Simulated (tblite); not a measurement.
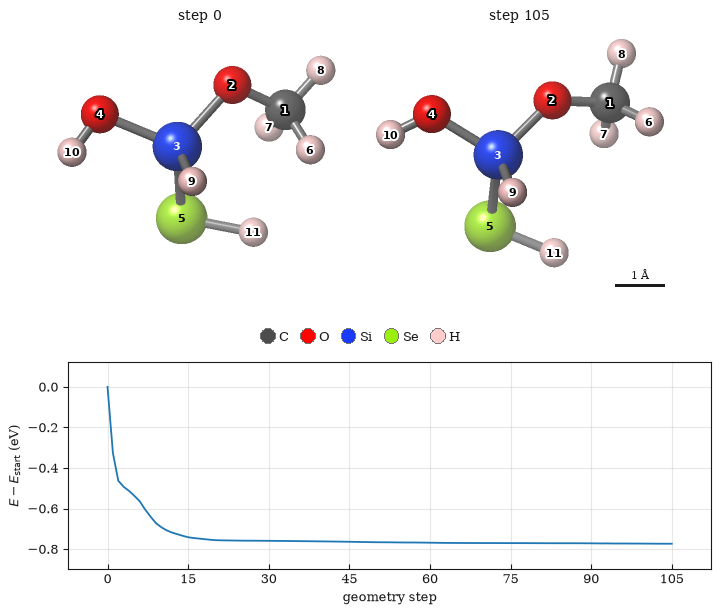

First and last geometry of a relaxation of CH6O2SeSi, with the history of the run. A ball-and-stick model, seen at a tilt.

The calculation used tblite, GFN2-xTB geometry optimisation, dihedral held, gas phase. 

Read the history and describe the run.

Answer. It converged. The atom that moves furthest after the best rigid fit is H6 (0.70 Å). By element the largest moves are H 0.70 Å, O 0.32 Å, Se 0.29 Å, Si 0.18 Å, C 0.18 Å. Among the contacts that change: Si3–O4 1.731 → 1.609 Å, O2–Si3 1.721 → 1.604 Å, Se5–H11 1.533 → 1.433 Å, O4–H10 0.997 → 0.952 Å. Bond angles that change, for instance: C1–O2–Si3 109.1° → 130.6°, Si3–O4–H10 103.9° → 121.4°, O2–Si3–O4 109.5° → 103.8°. Among other motions, groups turn about C1–O2 by about 25°, Si3–O4 by about 20°. Over 105 geometry steps the energy falls by 0.774 eV.
